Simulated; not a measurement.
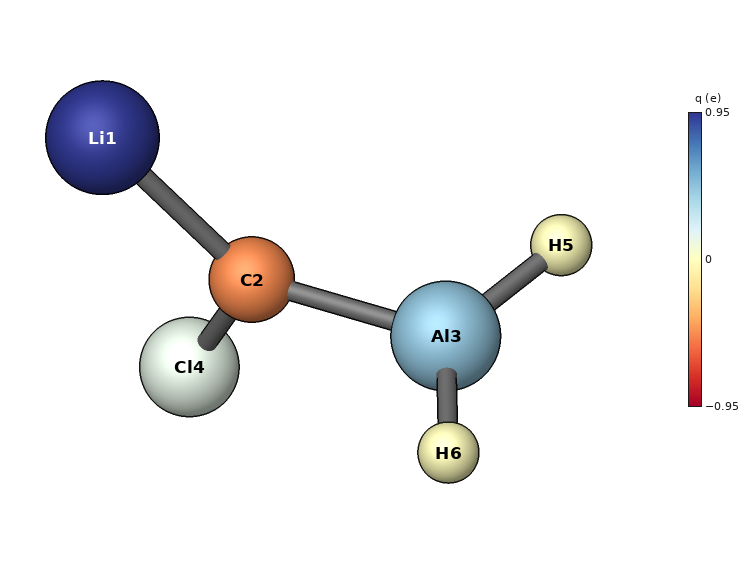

Atoms are coloured by their Mulliken charges. The species has charge +1 and is a spin singlet. The computed structure is the end point of a PBE0-D4/def2-TZVP optimisation. No frequency run is at hand to confirm it as a minimum. Method: RKS PBE0-D4/def2-TZVP.

Which atom carries the highest charge (most positive or least negative)?

Li1 (0.93 e).

And the lowest?

C2 (−0.48 e).

List the Mulliken charges.

| atom | value (e) |
| --- | --- |
| Li1 | 0.93 |
| C2 | −0.48 |
| Al3 | 0.46 |
| Cl4 | 0.14 |
| H5 | −0.02 |
| H6 | −0.02 |

Mulliken values depend strongly on the basis set and can even reverse the polarity of a bond.

Run time: the PBE0-D4/def2-TZVP run behind this (6 atoms in its input) needed 13 s (wall time) on 2 threads of Intel Xeon 6975P-C. The host was shared, so the time is rough. The program was a development build.
